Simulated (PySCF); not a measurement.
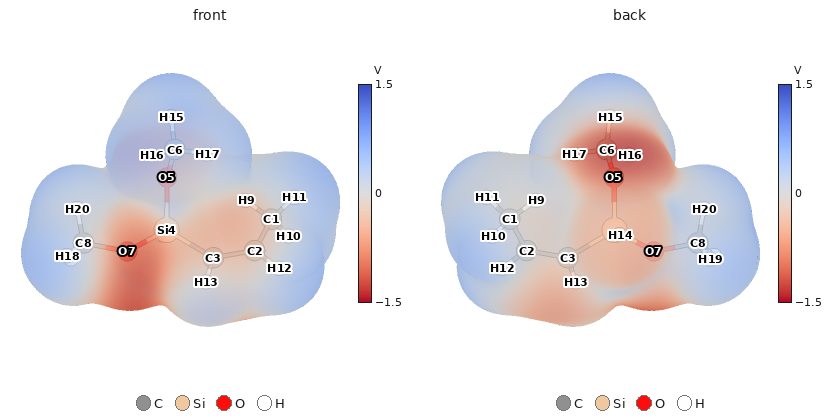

The picture shows: C5H12O2Si (SMILES C/C=C\[SiH](OC)OC). The molecular electrostatic potential painted on the density surface at 0.001 e/bohr³, seen from the front and from behind; the colour scale runs from red (negative) to blue (positive).

Geometry: GFN2-xTB.

Theory: PySCF 2.14.0, PBE0/pcSseg-1, SCF density, gas phase, non-relativistic.

Input

```
{"job": {"kind": "nmr", "xc": "PBE0", "basis": "pcSseg-1"}, "charge": 0, "multiplicity": 1}
C      2.568155     1.079849    -0.490032
C      2.204501     0.691596     0.902213
C      1.161280    -0.051618     1.248142
Si    -0.094488    -0.794519     0.066252
O     -0.817050     0.243283    -0.970485
C     -1.411179     1.483624    -0.712186
O     -1.112725    -1.465431     1.149569
C     -2.288914    -2.166256     0.877587
H      1.817988     0.741576    -1.196722
H      3.529925     0.641461    -0.757362
H      2.672352     2.162406    -0.563714
H      2.880830     1.069119     1.663226
H      1.022251    -0.268225     2.299932
H      0.376691    -1.731978    -0.947159
H     -1.811665     1.865097    -1.652833
H     -2.223506     1.389952     0.013133
H     -0.674034     2.189770    -0.321829
H     -2.860959    -2.241521     1.803721
H     -2.054904    -3.170590     0.515899
H     -2.889696    -1.656919     0.120352
```

Run with:

```sh
OMP_NUM_THREADS=1 python probes_run.py task.json out
```

Q: Where is the surface potential most negative and most positive?

A: The most negative region (about −1.2 V) lies over O5, the most positive (about +0.5 V) over the C and H atoms. O5 is a likely acceptor of a hydrogen bond.

The PBE0/pcSseg-1 NMR shielding run behind this (20 atoms in its input) took 42 s on one thread of Arm Neoverse V1, with a peak memory of 0.92 GiB. The host was shared, so the time is rough.
